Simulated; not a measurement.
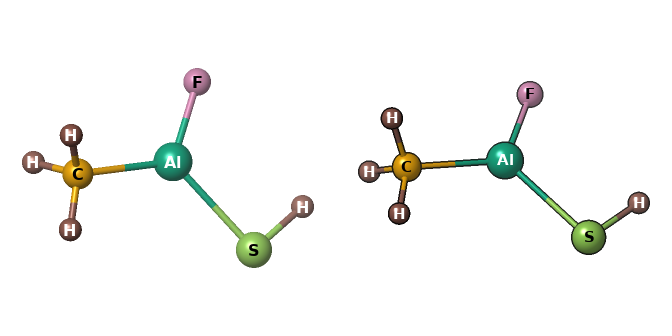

The same structure drawn twice, from different directions.

Give the formula.

CH₄AlFS, 8 atoms: 1 carbon, 4 hydrogen, 1 aluminium, 1 fluorine and 1 sulfur.

Give the symmetry (Schoenflies symbol).

Cs.

The parts below concern this one geometry. Atoms keep their numbers from picture to picture. The computed structure is the end point of a PBE0-D4/def2-TZVP optimisation.

Electronic properties

Method: CCSD(T)/CBS estimate, frozen core: MP2 correlation extrapolated from def2-TZVPP and def2-QZVPP, CCSD(T) minus MP2 from the smaller set.

What is the T1 diagnostic?

0.011.

Charges

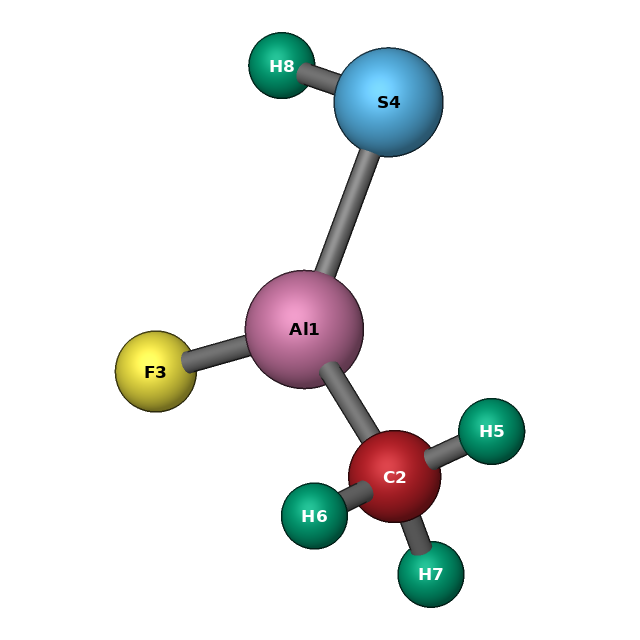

The questions are on Mulliken charges. Method: RKS PBE0-D4/def2-TZVP.

Which atom carries the highest charge (most positive or least negative)?

Al1 (0.66 e).

And the lowest?

C2 (−0.61 e).

List the Mulliken charges.

```
atom  value (e)
 Al1       0.66
  C2      −0.61
  F3      −0.34
  S4      −0.35
  H5       0.15
  H6       0.15
  H7       0.15
  H8       0.18
```

Vibrations

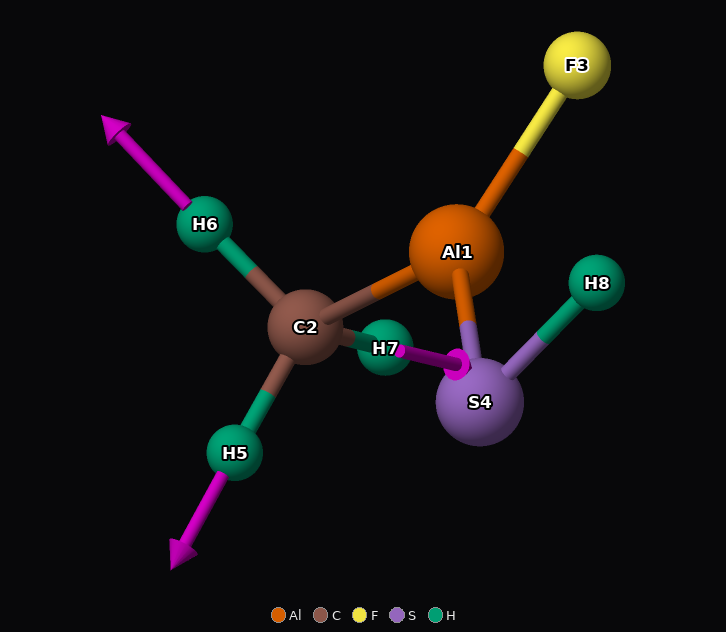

The arrows show one normal mode. Harmonic vibrations computed with RKS PBE0-D4/def2-TZVP at a stationary point of the same level.

What kind of motion is it?

Mostly in-phase stretching of 3 C–H bonds.

Estimate its harmonic wavenumber.

3047 cm⁻¹; it is mode 16 of 18 counted from the lowest.

Mulliken values depend strongly on the basis set and can even reverse the polarity of a bond.

Wall time of the runs with 8 atoms in the input, where recorded: PBE0-D4/def2-TZVP relaxation, 26 s; PBE0-D4/def2-TZVP vibrational analysis, 27 s. They ran on 8 threads of Arm Neoverse V2. Launch command: `dft run in.yaml --threads 8 --pin off --events-out ev --progress --plain --max-ram 19148MiB`. Each time covers all that its run computed. The hosts were shared with other jobs. The program was a development build.
